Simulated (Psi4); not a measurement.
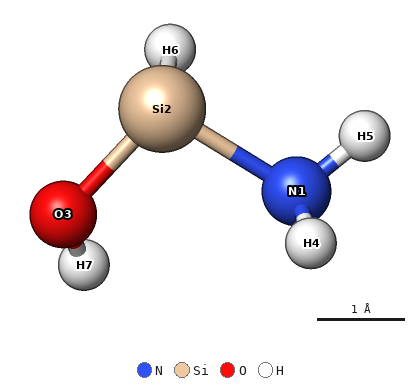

Fig. 1: The structure (ball-and-stick view, seen at a tilt; atoms are numbered from 1 in the order of the input).

**Excited-state calculation, with input and output: SiNH4O (charge −1) (part 1 of 3)**

- system: SiNH4O, charge −1
- method: EOM-CCSD/DZ, RHF (Psi4 1.11)

The geometry comes from this level: GFN2-xTB.

**The input (run.py)**
```python
import psi4

psi4.set_memory('1600 MB')
psi4.set_num_threads(1)
psi4.core.set_output_file('h4nosi.out', False)

with open('h4nosi.xyz') as f:
    atoms = ''.join(f.readlines()[2:])
geom = psi4.geometry('-1 1\n' + atoms + 'symmetry c1')

psi4.set_options({
    'basis': 'DZ',
    'scf_type': 'df',
    'roots_per_irrep': [2],
    'num_frozen_uocc': 1,
    's_orthogonalization': 'partialcholesky',
    'soscf': True,
})

result, w = psi4.properties("eom-ccsd", properties=['oscillator_strength'], molecule=geom, return_wfn=True)
print('E =', round(result, 9))
for k, v in sorted(psi4.core.scalar_variables().items()):
    print(f'{k:45s} {v:18.10f}')
```

**File h4nosi.xyz**
```
7
H4NOSi
N     -0.940250     0.080330    -0.489950
Si     0.408150     0.625000     0.628660
O      1.725490    -0.181570    -0.074880
H     -0.881470     0.565790    -1.381210
H     -1.837290     0.339730    -0.090590
H      0.007340    -0.353090     1.768080
H      1.518040    -1.076200    -0.360110
```

Run as:
```bash
python run.py
```

**Output**
```
=> Loading Basis Set <=

    Name: DZ
    Role: ORBITAL
    Keyword: BASIS

         ---------------------------------------------------------
                                   SCF
                              RHF Reference
                        1 Threads,   1525 MiB Core
         ---------------------------------------------------------

  ==> Geometry <==

    Molecular point group: c1
    Full point group: C1

    Geometry (in Angstrom), charge = -1, multiplicity = 1:

       Center              X                  Y                   Z               Mass
    ------------   -----------------  -----------------  -----------------  -----------------
         N           -1.337770459975    -0.164458055261    -0.642598243477    14.003074004430
         SI           0.010629540025     0.380211944739     0.476011756523    27.976926534650
         O            1.327969540025    -0.426358055261    -0.227528243477    15.994914619570
         H           -1.278990459975     0.321001944739    -1.533858243477     1.007825032230
         H           -2.234810459975     0.094941944739    -0.243238243477     1.007825032230
         H           -0.390180459975    -0.597878055261     1.615431756523     1.007825032230
         H            1.120519540025    -1.320988055261    -0.512758243477     1.007825032230

  Running in c1 symmetry.

  Rotational constants: A =      0.66295  B =      0.25124  C =      0.19626 [cm^-1]
  Rotational constants: A =  19874.65234  B =   7531.94085  C =   5883.87048 [MHz]
  Nuclear repulsion =  108.376372008166953

  Charge       = -1
  Multiplicity = 1
  Electrons    = 34
  Nalpha       = 17
  Nbeta        = 17

  ==> Algorithm <==

  SCF Algorithm Type is DF.
  DIIS enabled.
  MOM disabled.
  Fractional occupation disabled.
  Guess Type is SAD.
  Energy threshold   = 1.00e-10
  Density threshold  = 1.00e-10
  Integral threshold = 1.00e-12

  ==> Primary Basis <==

  Basis Set: DZ
    Blend: DZ
    Number of shells: 30
    Number of basis functions: 46
    Number of Cartesian functions: 46
    Spherical Harmonics?: false
    Max angular momentum: 1

   => Loading Basis Set <=

    Name: (DZ AUX)
    Role: JKFIT
    Keyword: DF_BASIS_SCF

  ==> Integral Setup <==

  DFHelper Memory: AOs need 0.009 GiB; user supplied 1.118 GiB.
  SCF_SUBTYPE=INCORE selected. In-core MEM_DF algorithm will be used.
  Using in-core AOs.

  ==> MemDFJK: Density-Fitted J/K Matrices <==

    J tasked:                   Yes
    K tasked:                   Yes
    wK tasked:                   No
    Memory [MiB]:              1144
    Algorithm:                 Core
    Schwarz Cutoff:           1E-12
    Mask sparsity (%):       1.6068
    Fitting Condition:        1E-10

   => Auxiliary Basis Set <=

  Basis Set: (DZ AUX)
    Blend: DEF2-UNIVERSAL-JKFIT
    Number of shells: 112
    Number of basis functions: 421
    Number of Cartesian functions: 421
    Spherical Harmonics?: false
    Max angular momentum: 4

    Proceeding with canonical orthogonalization in reduced basis.
  Minimum eigenvalue in the overlap matrix is 1.4469618204E-02.
  Reciprocal condition number of the overlap matrix is 3.3692043254E-03.

  ==> Pre-Iterations <==

  SCF Guess: Superposition of Atomic Densities via on-the-fly atomic UHF (no occupation information).

   -------------------------
    Irrep   Nso     Nmo
   -------------------------
     A         46      46
   -------------------------
    Total      46      46
   -------------------------

  ==> Iterations <==

                           Total Energy        Delta E     RMS |[F,P]|

   @DF-RHF iter SAD:  -419.57687007836654   -4.19577e+02   0.00000e+00
   @DF-RHF iter   1:  -420.32583635299551   -7.48966e-01   1.31582e-02 ADIIS/DIIS
   @DF-RHF iter   2:  -420.45127871418822   -1.25442e-01   8.32781e-03 ADIIS/DIIS
   @DF-RHF iter   3:  -420.51005452909641   -5.87758e-02   8.30183e-04 SOSCF, nmicro=5
   @DF-RHF iter   4:  -420.51110478719380   -1.05026e-03   1.43151e-05 SOSCF, nmicro=5
   @DF-RHF iter   5:  -420.51110499684569   -2.09652e-07   2.21093e-07 SOSCF, nmicro=5
   @DF-RHF iter   6:  -420.51110499690861   -6.29257e-11   4.12965e-09 SOSCF, nmicro=5
   @DF-RHF iter   7:  -420.51110499690827    3.41061e-13   1.17397e-10 SOSCF, nmicro=4
   @DF-RHF iter   8:  -420.51110499690839   -1.13687e-13   5.68899e-12 SOSCF, nmicro=conv
  Energy and wave function converged.

  ==> Post-Iterations <==

    Orbital Energies [Eh]
    ---------------------

    Doubly Occupied:

       1A    -68.551946     2A    -20.315193     3A    -15.320958
       4A     -5.899044     5A     -4.002735     6A     -4.001954
       7A     -3.999995     8A     -1.108797     9A     -0.921227
      10A     -0.496091    11A     -0.434860    12A     -0.409536
      13A     -0.311977    14A     -0.285858    15A     -0.237276
      16A     -0.214746    17A     -0.041830

    Virtual:

      18A      0.377502    19A      0.389614    20A      0.456315
      21A      0.494721    22A      0.515480    23A      0.565764
      24A      0.759252    25A      0.781091    26A      0.833499
      27A      0.887627    28A      0.912400    29A      0.941475
      30A      0.977718    31A      1.136650    32A      1.195717
      33A      1.285509    34A      1.477811    35A      1.491048
      36A      1.492283    37A      1.522120    38A      1.665461
      39A      2.024515    40A      5.548469    41A      5.614863
      42A      5.665593    43A      6.328814    44A     33.326093
      45A     43.626157    46A    146.594389

    Final Occupation by Irrep:
              A
    DOCC [    17 ]
    NA   [    17 ]
    NB   [    17 ]

  @DF-RHF Final Energy:  -420.51110499690839

   => Energetics <=

    Nuclear Repulsion Energy =            108.3763720081669533
    One-Electron Energy =                -804.6669085393948535
    Two-Electron Energy =                 275.7794315343194853
    Total Energy =                       -420.5111049969083865

Computation Completed

Properties will be evaluated at   0.000000,   0.000000,   0.000000 [a0]

Properties computed using the SCF density matrix

 Multipole Moments:

 ------------------------------------------------------------------------------------
     Multipole            Electronic (a.u.)      Nuclear  (a.u.)        Total (a.u.)
 ------------------------------------------------------------------------------------

 L = 1.  Multiply by 2.5417464519 to convert [e a0] to [Debye]
 Dipole X            :          1.9560345           -2.5989123           -0.6428779
 Dipole Y            :          1.0400066           -1.4022256           -0.3622190
 Dipole Z            :         -0.1403051           -0.6211001           -0.7614052
 Magnitude           :                                                    1.0602983

 ------------------------------------------------------------------------------------

	total time  =          2 seconds =       0.03 minutes
 MINTS: Wrapper to libmints.

   Calculation information:
      Number of threads:                 1
      Number of atoms:                   7
      Number of AO shells:              30
      Number of SO shells:              30
      Number of primitives:             64
      Number of atomic orbitals:        46
      Number of basis functions:        46

      Number of irreps:                  1
      Integral cutoff                 1.00e-12
      Number of functions per irrep: [  46 ]

 OEINTS: Overlap, kinetic, potential, dipole, and quadrupole integrals
         stored in file 35.

      Computing two-electron integrals...done
      Computed 542273 non-zero two-electron integrals.
        Stored in file 33.

	Wfn Parameters:
	--------------------
	Wavefunction         = EOM_CCSD
	Number of irreps     = 1
	Number of MOs        = 46
	Number of active MOs = 45
	AO-Basis             = NONE
	Semicanonical        = false
	Reference            = RHF
	Print Level          = 1

	IRREP	# MOs	# FZDC	# DOCC	# SOCC	# VIRT	# FZVR
	-----	-----	------	------	------	------	------
	 A	   46	    0	    17	    0	    28	    1
	Transforming integrals...
	IWL integrals will be deleted.
	(OO|OO)...
	Presorting SO-basis two-electron integrals.
	Sorting File: SO Ints (nn|nn) nbuckets = 1
	Constructing frozen core operators
	Starting first half-transformation.
	Sorting half-transformed integrals.
	First half integral transformation complete.
	Starting second half-transformation.
	Two-electron integral transformation complete.
	(OO|OV)...
	Starting second half-transformation.
	Two-electron integral transformation complete.
	(OO|VV)...
	Starting second half-transformation.
	Two-electron integral transformation complete.
	(OV|OO)...
	Starting first half-transformation.
	Sorting half-transformed integrals.
	First half integral transformation complete.
	Starting second half-transformation.
	Two-electron integral transformation complete.
	(OV|OV)...
	Starting second half-transformation.
	Two-electron integral transformation complete.
	(OV|VV)...
	Starting second half-transformation.
	Two-electron integral transformation complete.
	(VV|OO)...
	Starting first half-transformation.
	Sorting half-transformed integrals.
	First half integral transformation complete.
	Starting second half-transformation.
	Two-electron integral transformation complete.
	(VV|OV)...
	Starting second half-transformation.
	Two-electron integral transformation complete.
	(VV|VV)...
	Starting second half-transformation.
	Two-electron integral transformation complete.
	Frozen core energy     =      0.00000000000000

	Size of irrep 0 of <ab|cd> integrals:      0.615 (MW) /      4.917 (MB)
	Total:                                     0.615 (MW) /      4.917 (MB)

	Size of irrep 0 of <ia|bc> integrals:      0.373 (MW) /      2.985 (MB)
	Total:                                     0.373 (MW) /      2.985 (MB)

	Size of irrep 0 of tijab amplitudes:       0.227 (MW) /      1.813 (MB)
	Total:                                     0.227 (MW) /      1.813 (MB)

	Nuclear Rep. energy          =    108.37637200816695
	SCF energy                   =   -420.51110499690839
	One-electron energy          =   -804.66690853826560
	Two-electron energy          =    275.77938401991588
	Reference energy             =   -420.51115251018268

	total time  =          1 seconds =       0.02 minutes
            **************************
            *                        *
            *        CCENERGY        *
            *                        *
            **************************

    Nuclear Rep. energy (wfn)     =  108.376372008166953
    SCF energy          (wfn)     = -420.511104996908387
    Reference energy    (file100) = -420.511152510182683

    Input parameters:
    -----------------
    Wave function   =     EOM_CCSD
    Reference wfn   =     RHF
    Brueckner       =     No
    Memory (Mbytes) =     1600.0
    Maxiter         =     50
    R_Convergence   =     1.0e-07
    E_Convergence   =     1.0e-08
    Restart         =     Yes
    DIIS            =     Yes
    AO Basis        =     NONE
    ABCD            =     NEW
    Cache Level     =     2
    Cache Type      =     LOW
    Print Level     =     1
    Num. of threads =     1
    # Amps to Print =     10
    Print MP2 Amps? =     No
    Analyze T2 Amps =     No
    Print Pair Ener =     No
    Local CC        =     No
    SCS-MP2         =     False
    SCSN-MP2        =     False
    SCS-CCSD        =     False

MP2 correlation energy -0.3580051103413352
                Solving CC Amplitude Equations
                ------------------------------
  Iter             Energy              RMS        T1Diag      D1Diag    New D1Diag    D2Diag
  ----     ---------------------    ---------   ----------  ----------  ----------   --------
     0        -0.358005110341335    0.000e+00    0.000000    0.000000    0.000000    0.111416
     1        -0.368137640986467    6.360e-02    0.006357    0.022650    0.022650    0.134103
     2        -0.379491793999264    2.328e-02    0.007051    0.024128    0.024128    0.146656
     3        -0.381835731742553    8.979e-03    0.008194    0.028843    0.028843    0.151481
     4        -0.381843119254129    2.461e-03    0.008410    0.029670    0.029670    0.152147
     5        -0.381903790533814    9.838e-04    0.008522    0.030169    0.030169    0.152373
     6        -0.381912444371425    3.606e-04    0.008565    0.030342    0.030342    0.152420
     7        -0.381900932293355    1.388e-04    0.008576    0.030375    0.030375    0.152422
     8        -0.381896695517839    4.905e-05    0.008579    0.030380    0.030380    0.152423
     9        -0.381897777291443    1.634e-05    0.008580    0.030380    0.030380    0.152424
    10        -0.381897435260912    5.906e-06    0.008580    0.030378    0.030378    0.152423
    11        -0.381897671815230    2.239e-06    0.008580    0.030378    0.030378    0.152423
    12        -0.381897647090494    6.408e-07    0.008580    0.030378    0.030378    0.152423
    13        -0.381897650113659    2.386e-07    0.008580    0.030378    0.030378    0.152422
    14        -0.381897650812237    9.013e-08    0.008580    0.030378    0.030378    0.152422

    Iterations converged.

    Largest TIA Amplitudes:
             12   0        -0.0164183245
             14   0         0.0152615796
             16   2         0.0124785895
             16   1         0.0114031484
              9   5         0.0110564263
             12   2         0.0095575504
             12   1        -0.0092334819
             15   2        -0.0081498511
             13   1         0.0080476643
             11   3         0.0073844596
```

The Psi4 run behind this (7 atoms in its input) took 22 s of wall time on one thread of AMD EPYC 7R43 (Zen 3). The host was shared with other jobs.
